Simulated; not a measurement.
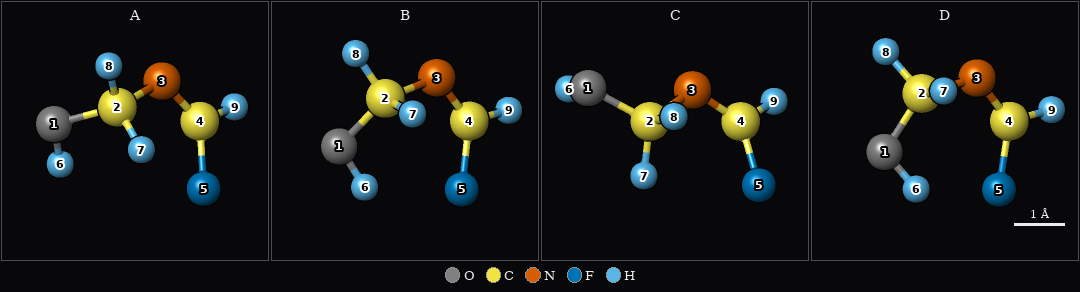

4 geometries from a converged minimum-energy path of C2H4FNO, shuffled. The picture is a ball-and-stick view, seen at a tilt.

Method: RKS PBE/cc-pVDZ. Set-up: 7 movable images; climbing image; force threshold 0.03 eV/Å; iteration limit 58; starting path through a guess of the saddle point.

Q: Which frame is the top of the path?

A: A. In order along the path, whose images run from 0 to 8: C (image 2, +0.59 kcal/mol), A (image 5, +2.92 kcal/mol), B (image 7, +0.51 kcal/mol), D (image 8, −0.15 kcal/mol). The motion is a rotation about the C2–N3 bond by about 185°. No bond forms or breaks between the ends. Bond angles that change up to the highest image, for instance: N3–C2–H8 112.7° → 106.9°, N3–C2–H7 106.7° → 110.8°.

Cost: 5.8 min on 1 thread of Arm Neoverse V1 (shared host), peak memory 0.12 GiB.
